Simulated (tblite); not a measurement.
C4H9Cl3SSi: geometry relaxation

- system: C4H9Cl3SSi
- method: GFN2-xTB geometry optimisation, gas phase (tblite 0.8.0)

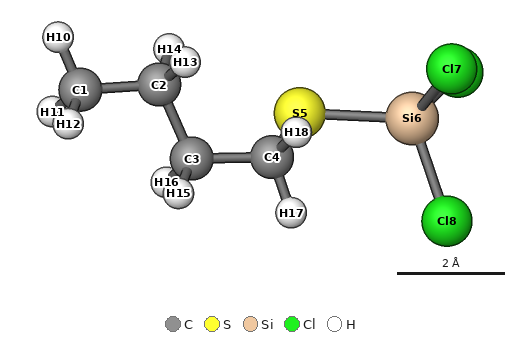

**Figure 1.** The starting structure (ball-and-stick view, seen at a tilt; atoms are numbered from 1 in the order of the input).

Input file:
```
{"job": {"xc": "GFN2-xTB", "basis": "xTB", "kind": "relax"}, "charge": 0, "multiplicity": 1}
C     -2.976700     0.189600    -0.813300
C     -1.489400     0.416800    -0.704300
C     -0.896200    -0.338000     0.513900
C      0.584700    -0.064500     0.728600
S      1.614600    -0.809200    -0.559500
Si     3.590500    -0.260300    -0.015100
Cl     3.815200     1.767500     0.045500
Cl     4.079400    -0.966500     1.839400
Cl     4.978700    -0.987500    -1.321300
H     -3.384700     0.732300    -1.673500
H     -3.219900    -0.871500    -0.942200
H     -3.510200     0.550100     0.081800
H     -1.291700     1.487300    -0.586200
H     -1.004200     0.076700    -1.624800
H     -1.446200    -0.001900     1.413200
H     -1.093700    -1.410300     0.424100
H      0.875800    -0.505600     1.702300
H      0.765100     1.001500     0.790400
```

The first line tells a small driver script what to run in tblite; the rest is the geometry in Å.

Command:
```bash
OMP_NUM_THREADS=1 python <driver script> task.json out
```

The program's output:
```
step      E/eV     max force
  0    -868.70792    1.288
  1    -868.76073    0.438
  2    -868.77375    0.199
  3    -868.77807    0.141
  4    -868.78079    0.140
  5    -868.78454    0.170
  6    -868.78799    0.152
  7    -868.79054    0.115
  8    -868.79246    0.125
  9    -868.79454    0.126
 10    -868.79674    0.108
 11    -868.79861    0.096
 12    -868.79993    0.081
 13    -868.80101    0.078
 14    -868.80201    0.077
 15    -868.80283    0.074
 16    -868.80336    0.049
 17    -868.80373    0.052
 18    -868.80411    0.050
 19    -868.80445    0.041
 20    -868.80469    0.040
 21    -868.80486    0.035
 22    -868.80486    0.035
 23    -868.80494    0.032
 24    -868.80518    0.027
 25    -868.80524    0.030
 26    -868.80542    0.027
 27    -868.80553    0.025
 28    -868.80566    0.034
 29    -868.80578    0.031
 30    -868.80590    0.025
 31    -868.80602    0.029
 32    -868.80613    0.028
 33    -868.80623    0.030
 34    -868.80630    0.023
 35    -868.80635    0.016
 36    -868.80640    0.020
 37    -868.80646    0.022
 38    -868.80652    0.021
 39    -868.80656    0.014
 40    -868.80660    0.017
 41    -868.80665    0.028
 42    -868.80673    0.031
 43    -868.80681    0.026
 44    -868.80686    0.016
 45    -868.80689    0.012
 46    -868.80691    0.013
 47    -868.80693    0.013
 48    -868.80695    0.012
 49    -868.80696    0.008
 50    -868.80698    0.009
 51    -868.80699    0.011
 52    -868.80702    0.014
 53    -868.80705    0.012
 54    -868.80707    0.010
 55    -868.80709    0.011
 56    -868.80711    0.014
 57    -868.80713    0.019
 58    -868.80716    0.017
 59    -868.80719    0.013
 60    -868.80722    0.012
 61    -868.80725    0.011
 62    -868.80727    0.010
 63    -868.80728    0.009
 64    -868.80730    0.011
 65    -868.80731    0.012
 66    -868.80733    0.012
 67    -868.80735    0.011
 68    -868.80736    0.009
 69    -868.80738    0.009
 70    -868.80739    0.010
 71    -868.80740    0.008
 72    -868.80741    0.007
 73    -868.80742    0.009
 74    -868.80743    0.009
 75    -868.80744    0.009
 76    -868.80745    0.008
 77    -868.80746    0.008
 78    -868.80747    0.009
 79    -868.80748    0.009
 80    -868.80751    0.014
 81    -868.80753    0.016
 82    -868.80756    0.011
 83    -868.80757    0.006
 84    -868.80757    0.006
 85    -868.80758    0.008
 86    -868.80758    0.008
 87    -868.80758    0.004
 88    -868.80759    0.004
```

Trajectory as extended XYZ (Å, eV, eV/Å), 12 frames, from step=0 to step=88:
```
18
Properties=species:S:1:pos:R:3:forces:R:3 step=0 energy=-868.70792
C    -2.9767    0.1896   -0.8133   -0.8380   0.0270   0.0190
C    -1.4894    0.4168   -0.7043    0.5390  -0.2760   0.3850
C    -0.8962   -0.3380    0.5139   -0.5960   0.3840  -0.2100
C     0.5847   -0.0645    0.7286   -0.3380  -0.1970   1.2270
S     1.6146   -0.8092   -0.5595   -0.0550  -0.3530  -0.6690
Si    3.5905   -0.2603   -0.0151    0.7500   0.1710   0.1910
Cl    3.8152    1.7675    0.0455   -0.1010  -0.1760   0.0050
Cl    4.0794   -0.9665    1.8394   -0.1260   0.0700  -0.1660
Cl    4.9787   -0.9875   -1.3213   -0.4200   0.0860   0.1870
H    -3.3847    0.7323   -1.6735    0.1020  -0.1310   0.1690
H    -3.2199   -0.8715   -0.9422    0.1400   0.2450   0.0450
H    -3.5102    0.5501    0.0818    0.2670  -0.1470  -0.2940
H    -1.2917    1.4873   -0.5862    0.0280  -0.1140  -0.0210
H    -1.0042    0.0767   -1.6248    0.0450   0.0220   0.1700
H    -1.4462   -0.0019    1.4132    0.2900  -0.0410  -0.2530
H    -1.0937   -1.4103    0.4241    0.1860   0.1020  -0.1510
H     0.8758   -0.5056    1.7023    0.0240   0.0990  -0.4340
H     0.7651    1.0015    0.7904    0.1010   0.2290  -0.2020
18
Properties=species:S:1:pos:R:3:forces:R:3 step=8 energy=-868.79246
C    -2.9866    0.1911   -0.8154    0.0620  -0.0070   0.0170
C    -1.4821    0.4114   -0.6886    0.0390   0.0180  -0.0070
C    -0.9076   -0.3238    0.5201    0.0300  -0.0180  -0.0300
C     0.5757   -0.0648    0.7513   -0.0430   0.0380  -0.0070
S     1.6166   -0.8084   -0.5828   -0.0650  -0.0640  -0.0860
Si    3.6046   -0.2461    0.0059   -0.0030   0.0070   0.0010
Cl    3.7874    1.7699    0.0534   -0.0290   0.0140   0.0300
Cl    4.0502   -0.9637    1.8467   -0.0410   0.0160   0.0190
Cl    4.9117   -0.9967   -1.3274   -0.0810  -0.0100  -0.0040
H    -3.3828    0.7288   -1.6744    0.0340  -0.0180   0.0340
H    -3.2091   -0.8664   -0.9396    0.0110   0.0080  -0.0050
H    -3.4978    0.5445    0.0784   -0.0030   0.0030  -0.0230
H    -1.2808    1.4791   -0.5855    0.0020   0.0400  -0.0150
H    -0.9787    0.0593   -1.5896    0.0060   0.0010  -0.0250
H    -1.4457    0.0042    1.4165    0.0700  -0.0970  -0.0270
H    -1.0622   -1.3957    0.3872   -0.0320  -0.0110   0.0800
H     0.8957   -0.5199    1.6880    0.0190   0.0530  -0.0090
H     0.7828    1.0034    0.7552    0.0240   0.0280   0.0550
18
Properties=species:S:1:pos:R:3:forces:R:3 step=16 energy=-868.80336
C    -2.9695    0.1897   -0.8142    0.0210  -0.0060   0.0010
C    -1.4677    0.4121   -0.6861    0.0380   0.0050   0.0150
C    -0.8951   -0.3263    0.5217    0.0060  -0.0060   0.0150
C     0.5853   -0.0579    0.7425   -0.0250   0.0000   0.0310
S     1.5982   -0.8104   -0.6030   -0.0460  -0.0010  -0.0160
Si    3.5714   -0.2419    0.0098    0.0020  -0.0080  -0.0250
Cl    3.7507    1.7729    0.0772   -0.0140   0.0230   0.0050
Cl    4.0037   -0.9495    1.8564   -0.0230  -0.0080   0.0190
Cl    4.8400   -1.0113   -1.3415    0.0380  -0.0100  -0.0240
H    -3.3624    0.7262   -1.6742    0.0040  -0.0110   0.0010
H    -3.1876   -0.8682   -0.9380   -0.0080  -0.0040  -0.0070
H    -3.4853    0.5439    0.0763    0.0050  -0.0010  -0.0120
H    -1.2671    1.4809   -0.5906    0.0080   0.0240   0.0370
H    -0.9617    0.0602   -1.5863   -0.0060  -0.0150  -0.0110
H    -1.4270   -0.0197    1.4268   -0.0020   0.0300  -0.0190
H    -1.0505   -1.3991    0.3929    0.0200  -0.0030   0.0040
H     0.9196   -0.5063    1.6772    0.0050   0.0010   0.0000
H     0.7962    1.0110    0.7524   -0.0240  -0.0080  -0.0150
18
Properties=species:S:1:pos:R:3:forces:R:3 step=24 energy=-868.80518
C    -2.9631    0.1885   -0.8148    0.0200   0.0000  -0.0020
C    -1.4614    0.4115   -0.6834    0.0010   0.0040  -0.0010
C    -0.8928   -0.3277    0.5254   -0.0080  -0.0010   0.0020
C     0.5858   -0.0572    0.7450   -0.0160   0.0050  -0.0010
S     1.5890   -0.8086   -0.6084   -0.0230  -0.0050  -0.0140
Si    3.5637   -0.2444    0.0015    0.0150   0.0020  -0.0060
Cl    3.7386    1.7716    0.0814   -0.0060   0.0080  -0.0110
Cl    3.9840   -0.9477    1.8540   -0.0140  -0.0150   0.0010
Cl    4.8388   -1.0128   -1.3462    0.0150   0.0060   0.0010
H    -3.3543    0.7235   -1.6763    0.0030  -0.0030   0.0000
H    -3.1817   -0.8695   -0.9390    0.0000  -0.0010  -0.0010
H    -3.4804    0.5435    0.0743   -0.0040  -0.0010  -0.0060
H    -1.2607    1.4804   -0.5809    0.0000  -0.0010   0.0080
H    -0.9576    0.0613   -1.5860    0.0110  -0.0020   0.0140
H    -1.4278   -0.0146    1.4259   -0.0010   0.0040   0.0040
H    -1.0452   -1.4009    0.3984   -0.0040  -0.0020   0.0090
H     0.9259   -0.5030    1.6782    0.0070  -0.0030   0.0060
H     0.7906    1.0124    0.7499    0.0040   0.0060  -0.0020
18
Properties=species:S:1:pos:R:3:forces:R:3 step=32 energy=-868.80613
C    -2.9587    0.1869   -0.8184    0.0080   0.0010   0.0020
C    -1.4584    0.4116   -0.6783   -0.0060   0.0010   0.0000
C    -0.8956   -0.3265    0.5336    0.0020   0.0040  -0.0080
C     0.5840   -0.0567    0.7467   -0.0010   0.0010  -0.0010
S     1.5814   -0.8056   -0.6137   -0.0050  -0.0140  -0.0200
Si    3.5598   -0.2455   -0.0065    0.0140   0.0050   0.0020
Cl    3.7307    1.7726    0.0696   -0.0040  -0.0190   0.0040
Cl    3.9654   -0.9612    1.8463   -0.0080   0.0090  -0.0170
Cl    4.8542   -1.0043   -1.3436   -0.0230   0.0090   0.0140
H    -3.3477    0.7211   -1.6814    0.0120  -0.0050  -0.0070
H    -3.1770   -0.8713   -0.9414    0.0070  -0.0010  -0.0080
H    -3.4808    0.5425    0.0675   -0.0050   0.0010   0.0020
H    -1.2594    1.4808   -0.5731   -0.0030  -0.0080  -0.0030
H    -0.9454    0.0608   -1.5756   -0.0100   0.0080   0.0060
H    -1.4306   -0.0091    1.4330    0.0170  -0.0020  -0.0030
H    -1.0500   -1.3999    0.4088   -0.0030   0.0060   0.0120
H     0.9297   -0.5027    1.6775    0.0090  -0.0020   0.0120
H     0.7895    1.0127    0.7483   -0.0010   0.0070   0.0130
18
Properties=species:S:1:pos:R:3:forces:R:3 step=40 energy=-868.80660
C    -2.9555    0.1852   -0.8207    0.0010  -0.0020  -0.0050
C    -1.4567    0.4122   -0.6739   -0.0030  -0.0010   0.0000
C    -0.8940   -0.3250    0.5385   -0.0050   0.0070   0.0030
C     0.5863   -0.0574    0.7470   -0.0040  -0.0010   0.0040
S     1.5747   -0.8063   -0.6199    0.0040   0.0040  -0.0040
Si    3.5525   -0.2463   -0.0119    0.0160   0.0030   0.0030
Cl    3.7237    1.7710    0.0671   -0.0060  -0.0060   0.0050
Cl    3.9513   -0.9651    1.8404   -0.0030   0.0060  -0.0040
Cl    4.8548   -0.9993   -1.3429   -0.0150  -0.0020  -0.0020
H    -3.3374    0.7174   -1.6880   -0.0040   0.0020  -0.0030
H    -3.1706   -0.8733   -0.9461    0.0010  -0.0040   0.0030
H    -3.4846    0.5410    0.0611   -0.0010  -0.0040  -0.0050
H    -1.2603    1.4819   -0.5689    0.0020  -0.0060   0.0040
H    -0.9430    0.0632   -1.5712    0.0060   0.0020   0.0080
H    -1.4233   -0.0032    1.4392   -0.0050   0.0070   0.0030
H    -1.0534   -1.3984    0.4198    0.0050   0.0090  -0.0020
H     0.9359   -0.5038    1.6765    0.0040  -0.0140   0.0010
H     0.7907    1.0126    0.7530    0.0080  -0.0020  -0.0100
18
Properties=species:S:1:pos:R:3:forces:R:3 step=48 energy=-868.80695
C    -2.9529    0.1823   -0.8246    0.0020  -0.0010  -0.0020
C    -1.4556    0.4140   -0.6695    0.0040   0.0000  -0.0020
C    -0.8933   -0.3204    0.5446   -0.0020   0.0000   0.0020
C     0.5889   -0.0588    0.7474   -0.0020  -0.0020  -0.0030
S     1.5711   -0.8045   -0.6266    0.0010   0.0040   0.0110
Si    3.5486   -0.2461   -0.0148   -0.0050  -0.0020  -0.0020
Cl    3.7151    1.7710    0.0707    0.0030  -0.0010   0.0000
Cl    3.9410   -0.9648    1.8387    0.0050   0.0000  -0.0050
Cl    4.8460   -0.9999   -1.3490   -0.0020   0.0010   0.0000
H    -3.3309    0.7122   -1.6950   -0.0020   0.0030  -0.0040
H    -3.1644   -0.8768   -0.9501    0.0040  -0.0070   0.0030
H    -3.4891    0.5375    0.0529    0.0010  -0.0010   0.0030
H    -1.2617    1.4839   -0.5639   -0.0040   0.0010  -0.0010
H    -0.9363    0.0654   -1.5636    0.0050   0.0040  -0.0030
H    -1.4196    0.0064    1.4452   -0.0010   0.0040   0.0040
H    -1.0554   -1.3935    0.4294   -0.0050   0.0000  -0.0010
H     0.9412   -0.5116    1.6732   -0.0030   0.0020  -0.0050
H     0.7986    1.0101    0.7543    0.0000  -0.0040   0.0050
18
Properties=species:S:1:pos:R:3:forces:R:3 step=56 energy=-868.80711
C    -2.9499    0.1789   -0.8281    0.0020   0.0000   0.0020
C    -1.4543    0.4166   -0.6691    0.0060   0.0020   0.0030
C    -0.8954   -0.3167    0.5473    0.0060   0.0010   0.0020
C     0.5877   -0.0601    0.7492    0.0050  -0.0030  -0.0010
S     1.5676   -0.8041   -0.6272    0.0050   0.0060   0.0120
Si    3.5456   -0.2461   -0.0167   -0.0020  -0.0050  -0.0030
Cl    3.7147    1.7705    0.0718    0.0000   0.0010  -0.0020
Cl    3.9439   -0.9662    1.8348    0.0010  -0.0030  -0.0010
Cl    4.8401   -1.0001   -1.3535    0.0020   0.0000  -0.0050
H    -3.3295    0.7068   -1.6990    0.0010  -0.0010  -0.0060
H    -3.1568   -0.8813   -0.9515    0.0000  -0.0060  -0.0040
H    -3.4870    0.5334    0.0490   -0.0110  -0.0010   0.0030
H    -1.2659    1.4872   -0.5627    0.0030   0.0040   0.0020
H    -0.9285    0.0707   -1.5606   -0.0060  -0.0010  -0.0020
H    -1.4188    0.0143    1.4484   -0.0070   0.0040  -0.0050
H    -1.0630   -1.3893    0.4347    0.0030   0.0030  -0.0010
H     0.9402   -0.5165    1.6729   -0.0050   0.0000   0.0020
H     0.8005    1.0082    0.7596   -0.0020  -0.0030   0.0020
18
Properties=species:S:1:pos:R:3:forces:R:3 step=64 energy=-868.80730
C    -2.9463    0.1743   -0.8318   -0.0020   0.0000  -0.0060
C    -1.4528    0.4217   -0.6676    0.0000  -0.0030   0.0020
C    -0.8975   -0.3104    0.5509    0.0050   0.0010   0.0040
C     0.5863   -0.0612    0.7551    0.0070   0.0030   0.0000
S     1.5646   -0.8035   -0.6231    0.0010  -0.0010   0.0020
Si    3.5453   -0.2474   -0.0201   -0.0060  -0.0030  -0.0020
Cl    3.7145    1.7690    0.0701    0.0010   0.0020  -0.0010
Cl    3.9501   -0.9712    1.8283    0.0030  -0.0030   0.0020
Cl    4.8337   -0.9995   -1.3638    0.0000   0.0000  -0.0040
H    -3.3253    0.6975   -1.7056   -0.0060   0.0070  -0.0060
H    -3.1445   -0.8876   -0.9554   -0.0010  -0.0040  -0.0010
H    -3.4912    0.5250    0.0423   -0.0010   0.0020  -0.0020
H    -1.2689    1.4931   -0.5595   -0.0040  -0.0030  -0.0020
H    -0.9235    0.0782   -1.5580    0.0000   0.0010   0.0020
H    -1.4217    0.0276    1.4488   -0.0010  -0.0070   0.0050
H    -1.0703   -1.3825    0.4413    0.0020   0.0030   0.0010
H     0.9358   -0.5228    1.6773   -0.0030   0.0010   0.0040
H     0.8029    1.0061    0.7701    0.0030   0.0040   0.0010
18
Properties=species:S:1:pos:R:3:forces:R:3 step=72 energy=-868.80741
C    -2.9452    0.1715   -0.8364   -0.0020   0.0010   0.0000
C    -1.4528    0.4242   -0.6660   -0.0030  -0.0020   0.0020
C    -0.8981   -0.3060    0.5543   -0.0030  -0.0030   0.0020
C     0.5862   -0.0595    0.7601   -0.0010   0.0010   0.0000
S     1.5618   -0.8047   -0.6181    0.0040  -0.0020  -0.0020
Si    3.5447   -0.2493   -0.0221   -0.0040   0.0010   0.0000
Cl    3.7151    1.7671    0.0681   -0.0010   0.0010   0.0010
Cl    3.9565   -0.9756    1.8237    0.0030  -0.0010   0.0020
Cl    4.8288   -0.9982   -1.3718    0.0000  -0.0030  -0.0040
H    -3.3238    0.6940   -1.7110    0.0060   0.0010  -0.0040
H    -3.1390   -0.8913   -0.9609    0.0000   0.0010  -0.0010
H    -3.4949    0.5203    0.0354    0.0010  -0.0020   0.0030
H    -1.2736    1.4964   -0.5580    0.0000  -0.0040   0.0000
H    -0.9197    0.0818   -1.5546    0.0020   0.0040   0.0040
H    -1.4230    0.0308    1.4522   -0.0020   0.0040   0.0010
H    -1.0711   -1.3781    0.4454    0.0010  -0.0040  -0.0030
H     0.9324   -0.5238    1.6823    0.0020   0.0040   0.0020
H     0.8072    1.0068    0.7769   -0.0030   0.0030  -0.0020
18
Properties=species:S:1:pos:R:3:forces:R:3 step=80 energy=-868.80751
C    -2.9436    0.1691   -0.8409    0.0020   0.0000   0.0010
C    -1.4527    0.4250   -0.6626   -0.0030   0.0030  -0.0060
C    -0.8995   -0.3043    0.5586   -0.0070   0.0000  -0.0050
C     0.5849   -0.0576    0.7640   -0.0060   0.0040   0.0060
S     1.5591   -0.8069   -0.6125    0.0120  -0.0030  -0.0050
Si    3.5445   -0.2514   -0.0238   -0.0120   0.0060   0.0030
Cl    3.7145    1.7654    0.0683   -0.0010  -0.0050   0.0010
Cl    3.9665   -0.9798    1.8189    0.0010   0.0000   0.0000
Cl    4.8209   -0.9987   -1.3812    0.0030  -0.0030  -0.0050
H    -3.3169    0.6930   -1.7173   -0.0010  -0.0040   0.0090
H    -3.1356   -0.8937   -0.9684    0.0040   0.0040  -0.0030
H    -3.4981    0.5151    0.0292    0.0000   0.0010  -0.0070
H    -1.2782    1.4978   -0.5537    0.0050   0.0010   0.0060
H    -0.9141    0.0860   -1.5490    0.0000  -0.0020  -0.0040
H    -1.4255    0.0336    1.4554    0.0020  -0.0030   0.0030
H    -1.0720   -1.3764    0.4486   -0.0020  -0.0040   0.0050
H     0.9314   -0.5187    1.6875    0.0020  -0.0020   0.0050
H     0.8055    1.0088    0.7782    0.0000   0.0070  -0.0050
18
Properties=species:S:1:pos:R:3:forces:R:3 step=88 energy=-868.80759
C    -2.9416    0.1676   -0.8448    0.0000   0.0000  -0.0010
C    -1.4520    0.4261   -0.6602   -0.0010   0.0010  -0.0010
C    -0.9012   -0.3037    0.5620   -0.0010   0.0010  -0.0020
C     0.5831   -0.0552    0.7674   -0.0010  -0.0010   0.0000
S     1.5573   -0.8095   -0.6072    0.0000  -0.0020   0.0000
Si    3.5437   -0.2530   -0.0249   -0.0020   0.0000   0.0010
Cl    3.7134    1.7633    0.0691   -0.0010   0.0000   0.0000
Cl    3.9761   -0.9833    1.8146   -0.0010   0.0000   0.0000
Cl    4.8133   -0.9994   -1.3899    0.0000   0.0010  -0.0010
H    -3.3129    0.6921   -1.7215    0.0000   0.0010   0.0010
H    -3.1301   -0.8954   -0.9761    0.0010   0.0010   0.0020
H    -3.5010    0.5108    0.0230    0.0020  -0.0030  -0.0010
H    -1.2792    1.4988   -0.5477    0.0000   0.0010   0.0000
H    -0.9098    0.0898   -1.5455   -0.0010  -0.0010   0.0020
H    -1.4277    0.0343    1.4586    0.0010  -0.0010  -0.0010
H    -1.0733   -1.3761    0.4533    0.0010   0.0020   0.0000
H     0.9305   -0.5127    1.6926    0.0000   0.0020   0.0010
H     0.8028    1.0116    0.7764    0.0000  -0.0020   0.0000
```

Key numbers:

| quantity | value |
| --- | --- |
| outcome | converged |
| total energy | −868.8076 eV |
| hardware | 1 CPU thread, shared host |
| wall time | 1 s |
| peak memory | 0.19 GiB |

Hardware: one thread of Arm Neoverse V1. The machine was shared with other jobs.
